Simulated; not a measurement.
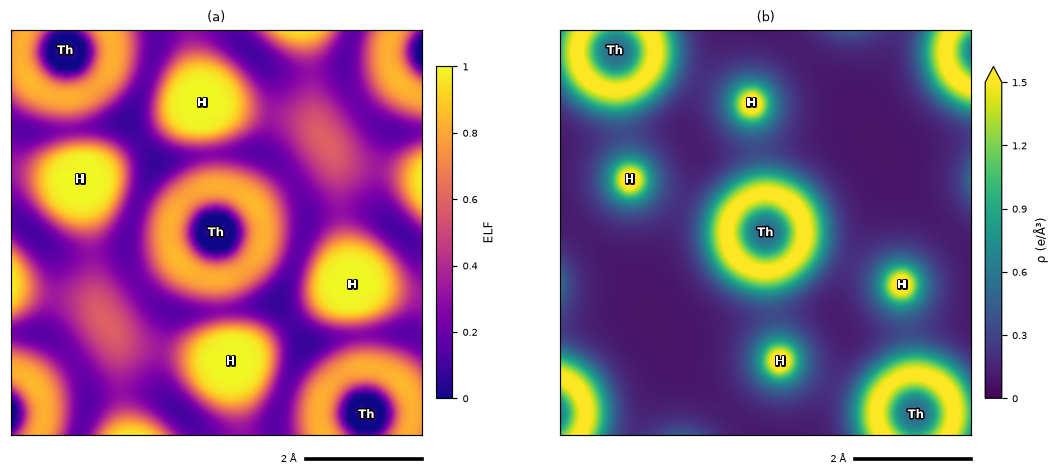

The picture shows: ThH₂. (a) electron localisation function; (b) valence charge density (pseudo) on the (010) plane of the conventional cell.

Space group C2/m; a generated structure, not necessarily the stable one; built by placing these elements on a known structure type; changed on purpose from its base cell (mode 7 frozen in at -0.160 Å, equal normal strain along x and y +0.0000); not relaxed (largest force 0.6 eV/Å).

Computed with DFT PBE, scalar-relativistic, plane waves, PAW.

In a PAW calculation such maps are meaningful between the atoms, not at the nuclei.

```
Th H
1.0
     4.06561    0.00000    4.91577
     0.00000    4.06561    0.00000
    -4.06561    0.00000    0.00000
Th H
2 4
Direct
  0.00000 0.00000 0.00000
  0.50000 0.50000 0.00000
  0.25000 0.50000 0.28935
  0.75000 0.00000 0.28935
  0.25000 0.00000 0.71065
  0.75000 0.50000 0.71065
```

### Interpret the plot.

Atoms in the plane: Th and H.
Th–H (2.24 Å): the density is about 0.62 e/Å³ at the midpoint; the ELF climbs to about 1 towards the hydrogen.
Th–H (2.51 Å): ρ at the midpoint is about 0.36 e/Å³; the ELF climbs to about 1 towards the hydrogen.
Between the atoms the lowest density in this plane is 0.08 e/Å³.
The features right at Th lie inside the PAW spheres, where the map follows smoothed inner orbitals and isn't to be read closely.

### Does the calculation make it a metal, or give it a gap?

It is gapless in this calculation (a metal or semimetal).

Time and hardware: the PBE single point behind this (3 atoms in its input) took 4.4 s of wall time on 4 threads of Intel Xeon Platinum 8488C (Sapphire Rapids), with a peak memory of 0.68 GiB. Command: `dft run input.yaml --threads 4 --pin off --max-ram 10240MiB --backend cpu --events-out ev --progress --plain --runs-dir out`. The host was shared with other jobs. The program was a development build.
